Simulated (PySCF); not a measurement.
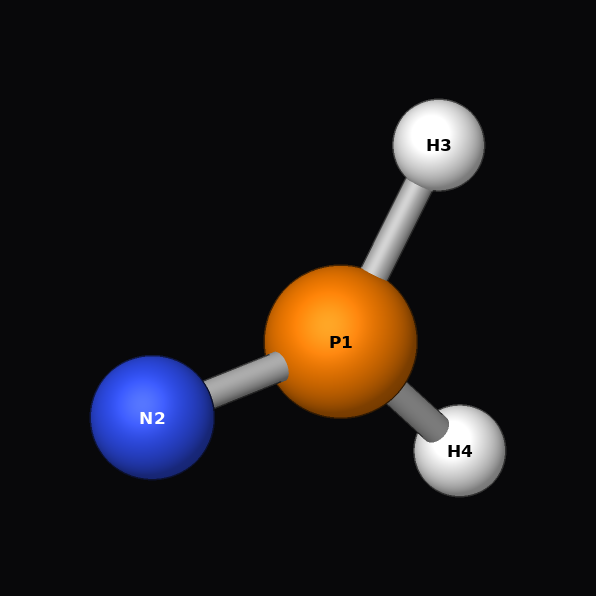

The questions are on Mulliken charges. The computed structure is the end point of a PBE0/def2-TZVP optimisation. Method: RKS-based PBE0, P def2-TZVP, N def2-TZVP, H def2-TZVP; non-relativistic; density fitting (PySCF 2.14.0).

List the Mulliken charges.

| atom | value (e) |
| --- | --- |
| P1 | 0.22 |
| N2 | −0.38 |
| H3 | 0.08 |
| H4 | 0.08 |

Mulliken values depend strongly on the basis set and can even reverse the polarity of a bond.

The PySCF run behind this (4 atoms in its input) took 6.4 s of wall time on 4 threads (processor not recorded).
